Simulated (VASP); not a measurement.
**Geometry relaxation of Ti$_{2}$C (part 1 of 5)**

System: Ti$_{2}$C (P4mm, 3 atoms in the cell).
Method: Kohn-Sham DFT of a periodic cell, PBE, VASP PAW PBE potentials, recommended, no spin polarisation (VASP 6.6.1).

The structure was built on a prototype by a generator; it need not be a known phase. The run did not end well.

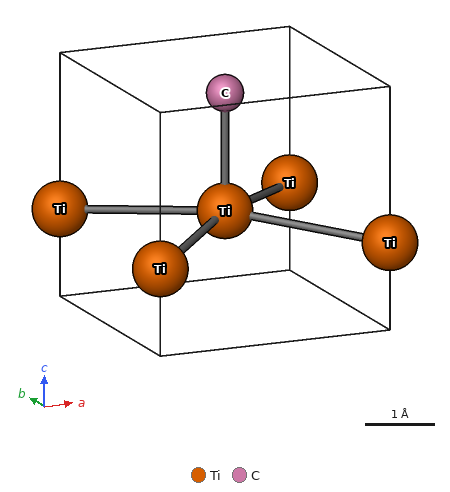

*The starting structure (ball-and-stick view of the cell of the calculation, seen slightly off an axis).*

### Outcome

| quantity | value |
| --- | --- |
| outcome | not converged |
| space group (tolerance 0.01 Å) | P4mm (99) |
| electrons treated | 28 |
| free energy | −26.3967 eV |
| Fermi energy | 8.199 eV |
| gap on the k-point mesh | none (metallic) |
| pressure | −3.56 GPa |
| final volume | 39.90 Å³ |
| largest force (length of the vector) at the end | 0.581 eV/Å |
| final cell | a = 3.054 Å, b = 3.054 Å, c = 4.277 Å, α = 90.00°, β = 90.00°, γ = 90.00° |
| hardware | 2 threads of AMD EPYC (Zen 5), 128 GiB of memory available, shared host |
| wall time | 2.4 min (CPU time 4.8 min) |
| peak memory | 0.14 GiB |

### What went wrong

The run did not converge. Its last values are not results.

### INCAR
```
ALGO     = Fast           # electronic algorithm
EDIFF    = 1E-4           # SCF threshold, eV
EDIFFG   = -0.08          # ionic threshold
ENCUT    = 520            # plane-wave cutoff, eV
GGA      = PE             # functional
IBRION   = 2              # ionic algorithm
ISIF     = 3              # what is computed and relaxed
ISMEAR   = 0              # smearing method
KPAR     = 2            
LASPH    = True           # aspherical terms in the spheres
LCHARG   = False          # write CHGCAR
LREAL    = False          # projectors in reciprocal space
LWAVE    = False          # write WAVECAR
NELM     = 60             # most SCF steps
NSW      = 24             # ionic steps
PREC     = Normal         # precision mode
SIGMA    = 0.15           # smearing width, eV
```

### KPOINTS
```
k-points
0
Gamma
  6 6 6
```

### POSCAR
```
Ti2C
1.0
    3.6584255700      0.0000000000      0.0000000000
    0.0000000000      3.6584255700      0.0000000000
    0.0000000000      0.0000000000      3.6840719100
Ti C
2 1
Direct
    0.0000000000      0.0000000000      0.3583960900
    0.5000000000      0.5000000000      0.4200422900
    0.5000000000      0.5000000000      0.9035770700
```

Command:
```bash
cat potpaw_PBE.64/Ti_sv/POTCAR potpaw_PBE.64/C/POTCAR > POTCAR
mpirun -np 2 vasp_std > vasp.out
```

### OSZICAR
```
N       E                     dE             d eps       ncg     rms          rms(c)
DAV:   1     0.314015721182E+03    0.31402E+03   -0.15382E+04  1440   0.184E+03
DAV:   2     0.173046160484E+02   -0.29671E+03   -0.29282E+03  1446   0.507E+02
DAV:   3    -0.239173566771E+02   -0.41222E+02   -0.40299E+02  2748   0.152E+02
DAV:   4    -0.267465602798E+02   -0.28292E+01   -0.27950E+01  1880   0.397E+01
DAV:   5    -0.269267727276E+02   -0.18021E+00   -0.17986E+00  2358   0.782E+00    0.212E+01
RMM:   6    -0.239030525335E+02    0.30237E+01   -0.52267E+01  1865   0.470E+01    0.144E+01
RMM:   7    -0.200361488532E+02    0.38669E+01   -0.80324E+00  1673   0.269E+01    0.614E+00
RMM:   8    -0.198815902489E+02    0.15456E+00   -0.18014E+00  1839   0.858E+00    0.420E+00
RMM:   9    -0.200495485780E+02   -0.16796E+00   -0.19699E+00  1917   0.830E+00    0.221E+00
RMM:  10    -0.199486184908E+02    0.10093E+00   -0.57265E-01  1884   0.629E+00    0.683E-01
RMM:  11    -0.199731397001E+02   -0.24521E-01   -0.26698E-01  2075   0.251E+00    0.379E-01
RMM:  12    -0.199828093845E+02   -0.96697E-02   -0.10990E-01  2150   0.151E+00    0.183E-01
RMM:  13    -0.199872992231E+02   -0.44898E-02   -0.46343E-02  1896   0.111E+00    0.123E-01
RMM:  14    -0.199904020240E+02   -0.31028E-02   -0.38191E-02  1787   0.845E-01    0.992E-02
RMM:  15    -0.199924689880E+02   -0.20670E-02   -0.22504E-02  1608   0.538E-01    0.412E-02
RMM:  16    -0.199940642775E+02   -0.15953E-02   -0.16928E-02  1533   0.412E-01    0.472E-02
RMM:  17    -0.199947498675E+02   -0.68559E-03   -0.75046E-03  1523   0.334E-01    0.215E-02
RMM:  18    -0.199954408972E+02   -0.69103E-03   -0.72814E-03  1353   0.252E-01    0.349E-02
RMM:  19    -0.199958333248E+02   -0.39243E-03   -0.42691E-03  1295   0.208E-01    0.340E-02
RMM:  20    -0.199965095269E+02   -0.67620E-03   -0.38039E-03  1214   0.180E-01    0.604E-02
RMM:  21    -0.199967428000E+02   -0.23327E-03   -0.27043E-03  1249   0.160E-01    0.511E-02
RMM:  22    -0.199969443517E+02   -0.20155E-03   -0.25739E-03  1354   0.158E-01    0.316E-02
RMM:  23    -0.199971077380E+02   -0.16339E-03   -0.18311E-03  1003   0.126E-01    0.271E-02
RMM:  24    -0.199972527768E+02   -0.14504E-03   -0.14417E-03   878   0.112E-01    0.419E-02
RMM:  25    -0.199973901080E+02   -0.13733E-03   -0.10182E-03   865   0.105E-01    0.402E-02
RMM:  26    -0.199974715936E+02   -0.81486E-04   -0.93207E-04   807   0.984E-02
   1 F= -.19997472E+02 E0= -.19985130E+02  d E =-.199975E+02
       N       E                     dE             d eps       ncg     rms          rms(c)
DAV:   1    -0.414863187907E+02   -0.21489E+02   -0.54938E+02  1890   0.313E+02    0.389E+01
RMM:   2    -0.322746333708E+02    0.92117E+01   -0.17277E+02  1879   0.131E+02    0.230E+01
RMM:   3    -0.237014903871E+02    0.85731E+01   -0.11429E+02  1873   0.775E+01    0.110E+01
RMM:   4    -0.213636944802E+02    0.23378E+01   -0.20153E+01  1932   0.317E+01    0.797E+00
RMM:   5    -0.191769768007E+02    0.21867E+01   -0.11005E+01  2012   0.210E+01    0.354E+00
RMM:   6    -0.198290595306E+02   -0.65208E+00   -0.63586E+00  2061   0.135E+01    0.419E+00
RMM:   7    -0.200573107530E+02   -0.22825E+00   -0.62952E+00  1990   0.152E+01    0.370E+00
RMM:   8    -0.200665311381E+02   -0.92204E-02   -0.19767E+00  2248   0.672E+00    0.338E+00
RMM:   9    -0.198725639493E+02    0.19397E+00   -0.87000E-01  2057   0.554E+00    0.124E+00
RMM:  10    -0.199552692855E+02   -0.82705E-01   -0.96308E-01  2100   0.526E+00    0.122E+00
RMM:  11    -0.199519994075E+02    0.32699E-02   -0.30190E-01  2268   0.300E+00    0.937E-01
RMM:  12    -0.199520707330E+02   -0.71325E-04   -0.29410E-01  2098   0.265E+00    0.296E-01
RMM:  13    -0.199690085208E+02   -0.16938E-01   -0.17419E-01  2269   0.167E+00    0.427E-01
RMM:  14    -0.199802297095E+02   -0.11221E-01   -0.11617E-01  2110   0.129E+00    0.504E-01
RMM:  15    -0.199888471458E+02   -0.86174E-02   -0.93482E-02  2072   0.109E+00    0.642E-01
RMM:  16    -0.199898753729E+02   -0.10282E-02   -0.87295E-02  2152   0.131E+00    0.202E-01
RMM:  17    -0.199993191489E+02   -0.94438E-02   -0.80425E-02  2124   0.121E+00    0.386E-01
RMM:  18    -0.200036824275E+02   -0.43633E-02   -0.52974E-02  1961   0.795E-01    0.360E-01
RMM:  19    -0.200059996226E+02   -0.23172E-02   -0.45110E-02  1877   0.677E-01    0.247E-01
RMM:  20    -0.200093200243E+02   -0.33204E-02   -0.47990E-02  1896   0.645E-01    0.849E-02
RMM:  21    -0.200133422164E+02   -0.40222E-02   -0.42436E-02  1824   0.520E-01    0.296E-02
RMM:  22    -0.200171263164E+02   -0.37841E-02   -0.38768E-02  1665   0.444E-01    0.528E-02
RMM:  23    -0.200208144519E+02   -0.36881E-02   -0.37341E-02  1372   0.386E-01    0.786E-02
RMM:  24    -0.200238960173E+02   -0.30816E-02   -0.31171E-02  1422   0.361E-01    0.817E-02
RMM:  25    -0.200270333257E+02   -0.31373E-02   -0.31643E-02  1281   0.322E-01    0.104E-01
RMM:  26    -0.200298213881E+02   -0.27881E-02   -0.28035E-02  1207   0.294E-01    0.121E-01
RMM:  27    -0.200325781072E+02   -0.27567E-02   -0.28071E-02  1278   0.277E-01    0.134E-01
RMM:  28    -0.200352289401E+02   -0.26508E-02   -0.26126E-02  1199   0.258E-01    0.146E-01
RMM:  29    -0.200377721122E+02   -0.25432E-02   -0.25527E-02  1081   0.240E-01    0.162E-01
RMM:  30    -0.200402895015E+02   -0.25174E-02   -0.25081E-02  1066   0.227E-01    0.180E-01
RMM:  31    -0.200426501970E+02   -0.23607E-02   -0.23572E-02  1019   0.213E-01    0.195E-01
RMM:  32    -0.200450654082E+02   -0.24152E-02   -0.23821E-02  1008   0.203E-01    0.216E-01
RMM:  33    -0.200472942983E+02   -0.22289E-02   -0.22129E-02   917   0.188E-01    0.233E-01
RMM:  34    -0.200495155482E+02   -0.22212E-02   -0.21769E-02   920   0.181E-01    0.251E-01
RMM:  35    -0.200515766489E+02   -0.20611E-02   -0.20488E-02   913   0.175E-01    0.268E-01
RMM:  36    -0.200534481170E+02   -0.18715E-02   -0.18710E-02   867   0.167E-01    0.281E-01
RMM:  37    -0.200552218507E+02   -0.17737E-02   -0.17762E-02   859   0.159E-01    0.295E-01
RMM:  38    -0.200568924496E+02   -0.16706E-02   -0.16764E-02   852   0.156E-01    0.307E-01
RMM:  39    -0.200584499804E+02   -0.15575E-02   -0.15673E-02   816   0.150E-01    0.318E-01
RMM:  40    -0.200599434737E+02   -0.14935E-02   -0.15104E-02   828   0.146E-01    0.328E-01
RMM:  41    -0.200613053319E+02   -0.13619E-02   -0.13838E-02   787   0.141E-01    0.337E-01
RMM:  42    -0.200626256097E+02   -0.13203E-02   -0.13479E-02   789   0.138E-01    0.345E-01
RMM:  43    -0.200638312551E+02   -0.12056E-02   -0.12201E-02   762   0.134E-01    0.352E-01
RMM:  44    -0.200650010858E+02   -0.11698E-02   -0.12018E-02   790   0.132E-01    0.359E-01
RMM:  45    -0.200660534616E+02   -0.10524E-02   -0.10750E-02   745   0.126E-01    0.365E-01
RMM:  46    -0.200670815363E+02   -0.10281E-02   -0.10583E-02   751   0.125E-01    0.372E-01
RMM:  47    -0.200679816262E+02   -0.90009E-03   -0.93936E-03   838   0.121E-01    0.375E-01
RMM:  48    -0.200689476337E+02   -0.96601E-03   -0.92743E-03   810   0.118E-01    0.386E-01
RMM:  49    -0.200697442996E+02   -0.79667E-03   -0.82205E-03   761   0.115E-01    0.390E-01
RMM:  50    -0.200704945645E+02   -0.75026E-03   -0.79904E-03   712   0.112E-01    0.394E-01
RMM:  51    -0.200711560967E+02   -0.66153E-03   -0.70419E-03   720   0.110E-01    0.397E-01
RMM:  52    -0.200718325312E+02   -0.67643E-03   -0.68620E-03   772   0.110E-01    0.402E-01
RMM:  53    -0.200724031575E+02   -0.57063E-03   -0.59902E-03   725   0.106E-01    0.405E-01
RMM:  54    -0.200729320455E+02   -0.52889E-03   -0.57932E-03   714   0.106E-01    0.408E-01
RMM:  55    -0.200733873703E+02   -0.45532E-03   -0.50412E-03   705   0.104E-01    0.410E-01
RMM:  56    -0.200738164080E+02   -0.42904E-03   -0.48163E-03   685   0.103E-01    0.412E-01
RMM:  57    -0.200741699425E+02   -0.35353E-03   -0.42059E-03   765   0.103E-01    0.413E-01
RMM:  58    -0.200744663634E+02   -0.29642E-03   -0.39501E-03   696   0.101E-01    0.412E-01
RMM:  59    -0.200747496969E+02   -0.28333E-03   -0.34310E-03   681   0.982E-02    0.413E-01
RMM:  60    -0.200750150169E+02   -0.26532E-03   -0.32364E-03   688   0.974E-02
   2 F= -.20075015E+02 E0= -.20060534E+02  d E =-.775434E-01
       N       E                     dE             d eps       ncg     rms          rms(c)
DAV:   1    -0.241526290280E+02   -0.40779E+01   -0.12714E+02  1698   0.163E+02    0.148E+01
RMM:   2    -0.221032273085E+02    0.20494E+01   -0.22923E+01  1718   0.468E+01    0.105E+01
RMM:   3    -0.207850930700E+02    0.13181E+01   -0.56481E+00  1820   0.255E+01    0.537E+00
RMM:   4    -0.203116925956E+02    0.47340E+00   -0.18859E+00  2014   0.125E+01    0.167E+00
RMM:   5    -0.203736792390E+02   -0.61987E-01   -0.12036E+00  2242   0.721E+00    0.121E+00
RMM:   6    -0.204002533404E+02   -0.26574E-01   -0.50811E-01  2132   0.550E+00    0.988E-01
RMM:   7    -0.204146547578E+02   -0.14401E-01   -0.19924E-01  2224   0.323E+00    0.533E-01
RMM:   8    -0.204359083834E+02   -0.21254E-01   -0.19955E-01  2326   0.230E+00    0.411E-01
RMM:   9    -0.204415630535E+02   -0.56547E-02   -0.72776E-02  2323   0.175E+00    0.222E-01
RMM:  10    -0.204468358592E+02   -0.52728E-02   -0.55326E-02  2255   0.124E+00    0.185E-01
RMM:  11    -0.204488641228E+02   -0.20283E-02   -0.25617E-02  2160   0.996E-01    0.825E-02
RMM:  12    -0.204502831228E+02   -0.14190E-02   -0.18324E-02  2189   0.872E-01    0.301E-02
RMM:  13    -0.204515180100E+02   -0.12349E-02   -0.13651E-02  1992   0.648E-01    0.487E-02
RMM:  14    -0.204523985756E+02   -0.88057E-03   -0.95850E-03  1903   0.539E-01    0.991E-02
RMM:  15    -0.204529332824E+02   -0.53471E-03   -0.65954E-03  1812   0.468E-01    0.983E-02
RMM:  16    -0.204534443256E+02   -0.51104E-03   -0.58453E-03  1777   0.429E-01    0.636E-02
RMM:  17    -0.204537444407E+02   -0.30012E-03   -0.35854E-03  1703   0.358E-01    0.624E-02
RMM:  18    -0.204540334180E+02   -0.28898E-03   -0.32698E-03  1557   0.308E-01    0.731E-02
RMM:  19    -0.204542082609E+02   -0.17484E-03   -0.21930E-03  1592   0.283E-01    0.617E-02
RMM:  20    -0.204543690694E+02   -0.16081E-03   -0.19590E-03  1519   0.255E-01    0.580E-02
RMM:  21    -0.204544854277E+02   -0.11636E-03   -0.15012E-03  1472   0.233E-01    0.464E-02
RMM:  22    -0.204545763921E+02   -0.90964E-04   -0.11927E-03  1390   0.211E-01    0.465E-02
RMM:  23    -0.204546526598E+02   -0.76268E-04   -0.99961E-04  1339   0.191E-01
   3 F= -.20454653E+02 E0= -.20442894E+02  d E =-.457181E+00
       N       E                     dE             d eps       ncg     rms          rms(c)
DAV:   1    -0.204720181334E+02   -0.17442E-01   -0.45108E-01  2048   0.958E+00    0.980E-01
RMM:   2    -0.204802831471E+02   -0.82650E-02   -0.16906E-01  1868   0.334E+00    0.102E+00
RMM:   3    -0.204581785381E+02    0.22105E-01   -0.30580E-02  1775   0.179E+00    0.235E-01
RMM:   4    -0.204577831265E+02    0.39541E-03   -0.83585E-03  2006   0.730E-01    0.113E-01
RMM:   5    -0.204579822596E+02   -0.19913E-03   -0.43451E-03  2089   0.434E-01    0.445E-02
RMM:   6    -0.204581834960E+02   -0.20124E-03   -0.17889E-03  1739   0.265E-01    0.467E-02
RMM:   7    -0.204582673624E+02   -0.83866E-04   -0.82603E-04  1519   0.190E-01
   4 F= -.20458267E+02 E0= -.20446797E+02  d E =-.460796E+00
       N       E                     dE             d eps       ncg     rms          rms(c)
DAV:   1    -0.204687603755E+02   -0.10577E-01   -0.31986E-01  1748   0.826E+00    0.820E-01
RMM:   2    -0.204730554731E+02   -0.42951E-02   -0.10027E-01  1822   0.273E+00    0.828E-01
RMM:   3    -0.204587297079E+02    0.14326E-01   -0.19561E-02  1760   0.148E+00    0.191E-01
RMM:   4    -0.204585232445E+02    0.20646E-03   -0.58368E-03  2024   0.593E-01    0.830E-02
RMM:   5    -0.204586770867E+02   -0.15384E-03   -0.27026E-03  1942   0.351E-01    0.437E-02
RMM:   6    -0.204588339532E+02   -0.15687E-03   -0.13096E-03  1644   0.236E-01    0.425E-02
RMM:   7    -0.204588862533E+02   -0.52300E-04   -0.53222E-04  1407   0.172E-01
   5 F= -.20458886E+02 E0= -.20447660E+02  d E =-.461415E+00
       N       E                     dE             d eps       ncg     rms          rms(c)
DAV:   1    -0.206877129113E+02   -0.22888E+00   -0.43553E+01  1642   0.131E+02    0.544E+00
RMM:   2    -0.213865788362E+02   -0.69887E+00   -0.93505E+00  1771   0.292E+01    0.560E+00
RMM:   3    -0.205815167564E+02    0.80506E+00   -0.17085E+00  1690   0.159E+01    0.156E+00
RMM:   4    -0.205907338985E+02   -0.92171E-02   -0.60875E-01  1878   0.677E+00    0.103E+00
RMM:   5    -0.205859146755E+02    0.48192E-02   -0.13493E-01  1831   0.343E+00    0.558E-01
RMM:   6    -0.205852820634E+02    0.63261E-03   -0.55012E-02  1962   0.206E+00    0.292E-01
RMM:   7    -0.205853937927E+02   -0.11173E-03   -0.22139E-02  1986   0.116E+00    0.119E-01
RMM:   8    -0.205865958333E+02   -0.12020E-02   -0.13372E-02  2113   0.645E-01    0.523E-02
RMM:   9    -0.205870737760E+02   -0.47794E-03   -0.56264E-03  1792   0.379E-01    0.254E-02
RMM:  10    -0.205874332355E+02   -0.35946E-03   -0.38949E-03  1571   0.279E-01    0.200E-02
RMM:  11    -0.205876151417E+02   -0.18191E-03   -0.21105E-03  1485   0.239E-01    0.146E-02
RMM:  12    -0.205877631778E+02   -0.14804E-03   -0.16892E-03  1393   0.185E-01    0.779E-03
RMM:  13    -0.205878655543E+02   -0.10238E-03   -0.11666E-03  1255   0.148E-01    0.132E-02
RMM:  14    -0.205879361637E+02   -0.70609E-04   -0.85281E-04  1143   0.131E-01
   6 F= -.20587936E+02 E0= -.20576394E+02  d E =-.129050E+00
       N       E                     dE             d eps       ncg     rms          rms(c)
DAV:   1    -0.205937241903E+02   -0.58586E-02   -0.16919E+00  1780   0.273E+01    0.979E-01
RMM:   2    -0.206208602647E+02   -0.27136E-01   -0.34024E-01  1762   0.538E+00    0.115E+00
RMM:   3    -0.205931682305E+02    0.27692E-01   -0.61605E-02  1660   0.299E+00    0.300E-01
RMM:   4    -0.205929198450E+02    0.24839E-03   -0.15845E-02  1890   0.126E+00    0.168E-01
RMM:   5    -0.205928646737E+02    0.55171E-04   -0.46018E-03  1902   0.600E-01    0.483E-02
RMM:   6    -0.205929772530E+02   -0.11258E-03   -0.14756E-03  1653   0.300E-01    0.308E-02
RMM:   7    -0.205930353617E+02   -0.58109E-04   -0.66971E-04  1233   0.159E-01
   7 F= -.20593035E+02 E0= -.20581177E+02  d E =-.134149E+00
       N       E                     dE             d eps       ncg     rms          rms(c)
DAV:   1    -0.206390896472E+02   -0.46112E-01   -0.16275E+01  1710   0.931E+01    0.255E+00
RMM:   2    -0.207086006038E+02   -0.69511E-01   -0.18844E+00  1671   0.153E+01    0.121E+00
RMM:   3    -0.207189748910E+02   -0.10374E-01   -0.36926E-01  1831   0.710E+00    0.917E-01
RMM:   4    -0.207141828067E+02    0.47921E-02   -0.13019E-01  1882   0.401E+00    0.326E-01
RMM:   5    -0.207178312473E+02   -0.36484E-02   -0.43509E-02  2145   0.199E+00    0.185E-01
RMM:   6    -0.207195498526E+02   -0.17186E-02   -0.15148E-02  2165   0.962E-01    0.100E-01
RMM:   7    -0.207204121020E+02   -0.86225E-03   -0.69875E-03  2179   0.580E-01    0.722E-02
RMM:   8    -0.207208865510E+02   -0.47445E-03   -0.42088E-03  1842   0.392E-01    0.350E-02
RMM:   9    -0.207211582309E+02   -0.27168E-03   -0.25886E-03  1644   0.310E-01    0.169E-02
```
